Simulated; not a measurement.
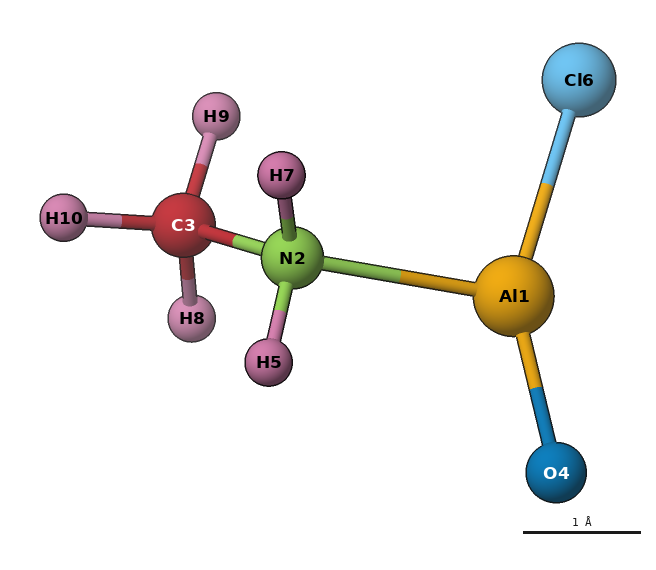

The atoms are numbered. The computed structure is the end point of a PBE0-D4/def2-TZVP optimisation.

Give these bond angles: N2–Al1–O4, N2–Al1–Cl6, O4–Al1–Cl6, Al1–N2–C3, Al1–N2–H5, Al1–N2–H7, C3–N2–H5, C3–N2–H7, N2–C3–H8, N2–C3–H9, N2–C3–H10.

```
     angle  degrees
 N2–Al1–O4    108.3
N2–Al1–Cl6    102.0
O4–Al1–Cl6    149.7
 Al1–N2–C3    116.4
 Al1–N2–H5     98.9
 Al1–N2–H7    112.7
  C3–N2–H5    110.9
  C3–N2–H7    109.8
  N2–C3–H8    108.8
  N2–C3–H9    108.9
 N2–C3–H10    111.6
```

The PBE0-D4/def2-TZVP run behind this (10 atoms in its input) needed 1.8 min of wall time on 4 threads of AMD EPYC. The host was shared with other jobs. The program was a development build.
